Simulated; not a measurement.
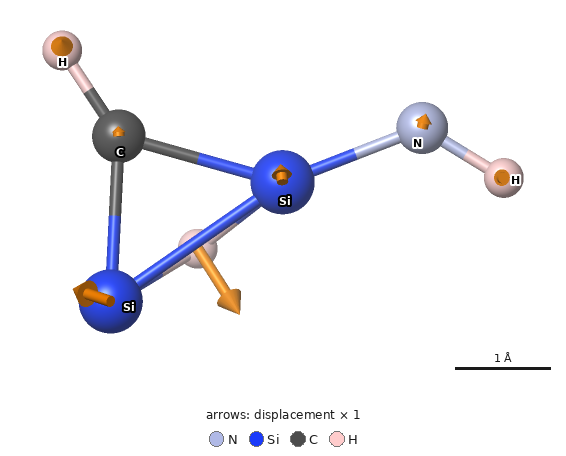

A relaxation of CH3NSi2. The starting structure is drawn; orange arrows show the displacements, at their true length. The two geometries are superimposed by the best rigid fit.

The picture is a ball-and-stick view, seen face on.

It is one of the separated reactants of a reaction.

Method: RKS PBE-D4/def2-SVP. (force threshold 0.03 eV/Å; at most 250 steps)

Which element moves most?

Answer. Hydrogen: up to 0.95 Å, against 0.62 Å for silicon.

What happened in the run?

Answer. The atom that moves furthest after the best rigid fit is an H atom (0.95 Å). By element the largest moves are H 0.95 Å, Si 0.62 Å, N 0.16 Å, C 0.11 Å. Among the contacts that change: Si–Si 2.208 → 2.560 Å, H–Si 1.482 → 1.788 Å, H–Si 1.420 → 1.669 Å, C–Si 1.749 → 1.804 Å. Among the angles between lasting bonds that change: C–Si–H 62.0° → 88.8°, C–Si–H 62.2° → 83.8°, Si–C–Si 77.2° → 91.9°. Over 9 geometry steps the energy falls by 64.1 kcal/mol. The largest force component goes from 4.8 to 0.029 eV/Å. Cost: 14 s on 2 threads of Arm Neoverse V1, with other jobs on the host.
